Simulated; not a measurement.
**SnGeSe2: single-point calculation**

SnGeSe2 (4 atoms in the cell), computed with DFT, r2SCAN, plane waves, PAW, no spin polarisation.

The structure was built on a prototype by a generator; it need not be a known phase. The geometry comes from this level: r2SCAN. It belongs to a series of runs on one base structure; here: scf.n_extra_bands = 0.

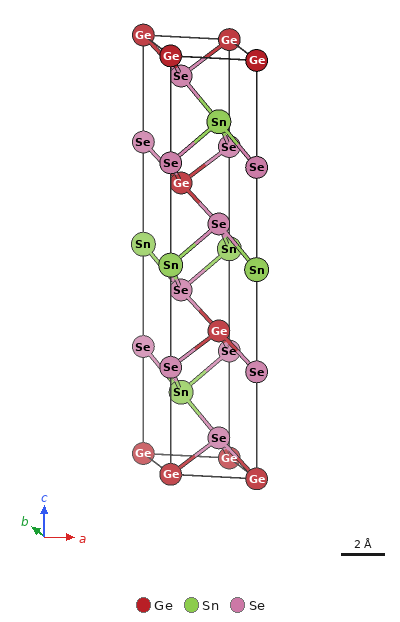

**Figure 1.** The input geometry (ball-and-stick view of the cell 3 times as large as that of the calculation, set on its symmetry axes, seen slightly off an axis). Near neighbours in the crystal (not all of them lie inside the picture): Ge has 6 Se at 2.84 Å; Sn has 6 Se at 2.98 Å; Se has 3 Ge at 2.84 Å and 3 Sn at 2.98 Å.

Input file
```yaml
crystal:
  lattice:
    - [2.0534186172, 1.1855417914, 6.7341196005]
    - [-2.0534186172, 1.1855417914, 6.7341196005]
    - [0.0, -2.3710835828, 6.7341196005]
  atoms:
    - { symbol: Ge, position: [1.0, 0.0, 0.0] }
    - { symbol: Sn, position: [0.5, 0.5, 0.5] }
    - { symbol: Se, position: [0.2556604464, 0.2556604464, 0.2556604464] }
    - { symbol: Se, position: [0.7443395536, 0.7443395536, 0.7443395536] }
kpoints:
  mp_grid: { grid: [6, 6, 6] }
hamiltonian:
  xc: r2scan
scf:
  occupations: { method: fixed }
  n_extra_bands: 0
output:
  forces: true
  stress: true
  eigenvalues: true
```

Hardware: 4 threads of Arm Neoverse N1, 54 GiB of memory available, shared host.

Run as:
```bash
dft run input.yaml --threads 4 --pin off --max-ram 3686MiB --backend cpu --events-out ev --progress --plain --runs-dir out
```

Output
```
basis.fft_grid_basis auto: the FFT boxes are laid along the combinations [[1, 0, -1], [0, 1, -1], [0, 0, 1]] of the cell's own vectors, 4.107, 4.107 and 7.139 Å long. The dense box has 30×30×54 points. Along the cell's own vectors, as sized, it would have 54×54×54, 3.24 times as many. Of the 12 symmetry operations that the crystal satisfies within crystal.symmetry.tolerance (time reversal apart; of a slab, those that keep its plane) the dense box along the cell's own vectors carries 12, and the one as laid loses 8 of those. basis.fft_grid_basis: typed keeps the cell's own vectors: state it where this run's energies or levels are differenced outside the engine with another run's, or held beside a run that keeps those vectors.
scf.n_extra_bands = 0 over 30 filled bands (N_el = 60.0): the run solves 31 bands
Engine: dft, aarch64-unknown-linux-gnu
Pseudopotentials: kind: paw
Pseudopotential: Ge, paw, valence charge 14, recommended cutoff 500 eV (meta_gga), Ge.paw
Pseudopotential: Sn, paw, valence charge 14, recommended cutoff 500 eV (meta_gga), Sn.paw
Pseudopotential: Se, paw, valence charge 16, recommended cutoff 500 eV (meta_gga), Se.paw
Functional definition: r2SCAN
  parameter k0 = 0.174
  parameter k1 = 0.065
  parameter a1 = 4.9479
  exchange = r2scan_x(k0 = k0, k1 = k1, a1 = a1)
  correlation = r2scan_c
Crystal: 4 atoms, lattice volume = 98.362 Å³
Basis set: ecut = 500 eV, 2473 PW (Γ), FFT grids on a1−a3, a2−a3, a3, exchange–correlation on 120×120×216 points (64 copies of the dense FFT grid, shifted against one another)
Bands: 31, of which v1, the nominal top of the filled ones, is band 30 counted from 1 (29 counted from 0)
Symmetry: 12 space group operations
Space group: R-3m (ITA 166), of the structure as read, at distance tolerance 4.6e-5 Å
k-points: 32 of 216
Non-local potential: Ge, projectors of the file, l = 0: 2, l = 1: 2, l = 2: 3, l = 3: 1
Non-local potential: Sn, projectors of the file, l = 0: 2, l = 1: 2, l = 2: 2, l = 3: 2
Non-local potential: Se, projectors of the file, l = 0: 2, l = 1: 2, l = 2: 3, l = 3: 1
PAW form: soft (Blöchl's): semilocal exchange-correlation on the pseudo side does not see the compensation charge
PAW frozen core: Ge, regenerated for the run's functional (the file was generated under x = pbe(κ = 0.804, μ = 0.2195149727645171), c = pbe(β = 0.06672455060314922))
PAW frozen core: Sn, regenerated for the run's functional (the file was generated under x = pbe(κ = 0.804, μ = 0.2195149727645171), c = pbe(β = 0.06672455060314922))
PAW frozen core: Se, regenerated for the run's functional (the file was generated under x = pbe(κ = 0.804, μ = 0.2195149727645171), c = pbe(β = 0.06672455060314922))
PAW one-centre angular grid: Ge, 590 points (default); XC on 160 Gauss nodes
PAW one-centre angular grid: Sn, 590 points (default); XC on 249 of its mesh's 2787 points in the sphere
PAW one-centre angular grid: Se, 590 points (default); XC on 160 Gauss nodes
Initial density: superposition of atomic densities (neutral atoms: chi_scale 0, normalization atom), corrected by the library's trained network
Initial wavefunctions: pseudopotential atomic-orbital guess
Functional: x = r2scan, c = r2scan; τ floored in thin density (d = 2e-4 eV/Å³)
SCF iter   1: F=—  HF=-21298.842056 eV  |F-HF|=—  |Δ(HF+E_count)|=         —  Δρ=4.88e-3  dr2=2.71e-2  dr2_τ=3.80e-3  ethr=1.77e-3  ⟨swp⟩=4.7  Hψ=3292  notcnv=0
preconditioner: auto → Resta (q_TF=auto, 2.513 Å⁻¹)  ε∞=5.8  [insulator: Δε(μ)=0.242 eV  Ē_g=7.647 eV  n_scr=28 (ndim 8)  ℏωp=16.7 eV  f_vac=0.011  ε∞_Penn≈5.8]
SCF iter   2: F=—  HF=-21298.856964 eV  |F-HF|=—  |Δ(HF+E_count)|=   1.49e-2  Δρ=2.30e-3  dr2=7.07e-3  dr2_τ=1.27e-4  ethr=4.52e-5  ⟨swp⟩=2.0  Hψ=2272  notcnv=0
SCF iter   3: F=—  HF=-21298.856447 eV  |F-HF|=—  |Δ(HF+E_count)|=   5.17e-4  Δρ=9.85e-4  dr2=1.16e-3  dr2_τ=1.66e-5  ethr=1.18e-5  ⟨swp⟩=2.0  Hψ=1242  notcnv=0
SCF iter   4: F=—  HF=-21298.856494 eV  |F-HF|=—  |Δ(HF+E_count)|=   4.65e-5  Δρ=2.70e-4  dr2=5.11e-5  dr2_τ=1.25e-6  ethr=1.93e-6  ⟨swp⟩=2.0  Hψ=1327  notcnv=0
SCF iter   5: F=—  HF=-21298.856525 eV  |F-HF|=—  |Δ(HF+E_count)|=   3.14e-5  Δρ=6.37e-5  dr2=4.15e-6  dr2_τ=6.24e-8  ethr=8.52e-8  ⟨swp⟩=2.0  Hψ=1632  notcnv=0
SCF iter   6: F=—  HF=-21298.856524 eV  |F-HF|=—  |Δ(HF+E_count)|=   1.34e-6  Δρ=2.88e-5  dr2=8.43e-7  dr2_τ=1.23e-8  ethr=6.91e-9  ⟨swp⟩=2.0  Hψ=1952  notcnv=0
SCF iter   7: F=—  HF=-21298.856524 eV  |F-HF|=—  |Δ(HF+E_count)|=   9.15e-8  Δρ=1.01e-5  dr2=1.83e-7  dr2_τ=5.13e-9  ethr=1.41e-9  ⟨swp⟩=2.0  Hψ=1632  notcnv=0
SCF iter   8: F=-21298.856524 eV  HF=-21298.856524 eV  |F-HF|=8.26e-9  |Δ(HF+E_count)|=   5.50e-8  Δρ=3.65e-6  dr2=1.93e-8  dr2_τ=8.11e-11  ethr=1.67e-10  ⟨swp⟩=4.6  Hψ=3968  notcnv=0
SCF 1 converged in 8 iterations: F = -21298.856524 eV  dr2 = 1.93e-8
  greatest PAW one-centre occupation: 1.000 electrons in one spin orbital (limit 2), on the Se atom at site 3 (counted from 0), in its partial waves of l = 2
SCF converged after 8 iterations
Free energy (F): -21298.856524 eV
Harris-Foulkes:  -21298.856524 eV  (|F-HF|=8.26e-9)
Internal energy: -21298.856524 eV  (E = F + TS)
E sigma→0 (E₀):  -21298.856524 eV
Fermi energy:    9.533613 eV
--- Per-component energies (eV) ---
  E_band       = -1023.532222
  E_kinetic    = 530.154668
  E_local      = -7910.401931  (includes V_loc(G=0)·N_el)
  E_nonlocal   = -809.320291
  E_hartree    = 3893.693700
  E_xc         = -640.865739
  E_vxc        = -384.150204  (∫ρ·V_xc dr)
  E_paw        = -10033.363979  (= ΣΔE_a)
  E_vpaw       = -258.085104  (= ΣTr[D̂ρ^β])
  E_aug_tail   = -0.000409  (compensation charges beyond the density's cutoff)
  E_vtau       = 20.885149  (kinetic-family band-sum trace: ∫τ·v_τ [+ j·A + Jᵃ·Aᵃ] dr)
  E_ewald      = -6324.872556
  E_core_change = -3.879986  (= ΣΔE_core)
  E_smearing   = -0.000000  (= −TS)
  E_closure    = -0.000000  (closes the sum)
  Σ components = -21298.856524   (vs F -21298.856524, Δ=0.00e0)
--- Forces (eV/Å), atoms counted from 1 ---
  atom   1  Ge     0.00000000     0.00000000    -0.00000000
  atom   2  Sn    -0.00000000    -0.00000000     0.00000000
  atom   3  Se     0.00000000     0.00000000     0.00086144
  atom   4  Se     0.00000000    -0.00000000    -0.00086144
  max |Σ_I F_I| component: 2.17e-19 eV/Å
--- Stress (GPa, compression-positive) ---
       -0.003615       0.000000       0.000000
        0.000000      -0.003615      -0.000000
        0.000000      -0.000000      -0.009722
  P = ⅓ Tr σ = -0.0057 GPa (-0.057 kbar)
--- Band table (eV; the first three rows and the last of 32) ---
  k-point 0: bands = ["-39.4717", "-39.4717", "-39.4717", "-39.4717", "-39.4684", "-39.4684", "-39.4684", "-39.4683", "-39.4682", "-39.4682", "-16.4616", "-16.4616", "-16.4542", "-16.4540", "-16.4540", "-13.2103", "-13.2103", "-13.1966", "-13.1909", "-13.1909", "-5.7320", "-4.4578", "0.1595", "3.9767", "6.8093", "6.8114", "6.8114", "7.0953", "7.0953", "9.5336", "9.7749"]
  k-point 1: bands = ["-39.4717", "-39.4717", "-39.4717", "-39.4717", "-39.4684", "-39.4684", "-39.4684", "-39.4683", "-39.4682", "-39.4682", "-16.4626", "-16.4610", "-16.4544", "-16.4538", "-16.4535", "-13.2133", "-13.2052", "-13.1949", "-13.1931", "-13.1913", "-5.5082", "-4.3553", "0.4311", "2.9712", "5.3875", "6.4512", "6.6612", "6.7752", "7.9722", "8.1434", "10.8693"]
  k-point 2: bands = ["-39.4718", "-39.4717", "-39.4717", "-39.4716", "-39.4684", "-39.4683", "-39.4683", "-39.4683", "-39.4682", "-39.4681", "-16.4647", "-16.4601", "-16.4551", "-16.4529", "-16.4521", "-13.2216", "-13.2007", "-13.1978", "-13.1894", "-13.1861", "-4.9241", "-4.1817", "0.7352", "1.8702", "3.8943", "5.8926", "6.1724", "6.2976", "7.0748", "7.7436", "11.1787"]
  k-point 31: bands = ["-39.4717", "-39.4717", "-39.4717", "-39.4717", "-39.4684", "-39.4684", "-39.4684", "-39.4683", "-39.4683", "-39.4683", "-16.4616", "-16.4616", "-16.4542", "-16.4541", "-16.4541", "-13.2103", "-13.2103", "-13.1965", "-13.1909", "-13.1909", "-5.3581", "-5.0399", "1.5972", "2.1237", "6.8838", "6.8838", "6.9318", "6.9318", "7.7919", "8.7264", "11.3606"]
```

Key numbers

| quantity | value |
| --- | --- |
| outcome | converged |
| space group (tolerance 0.01 Å) | R-3m (166) |
| electrons treated | 60 |
| free energy | −21298.8565 eV |
| Fermi energy | 9.534 eV |
| gap on the k-point mesh | 0.23 eV |
| pressure | −0.01 GPa |
| largest force (length of the vector) | 0.001 eV/Å |
| wall time | 8.8 s (CPU time 33 s) |
| peak memory | 0.68 GiB |

Remarks

Settings chosen away from the usual ones: scf.n_extra_bands = 0.
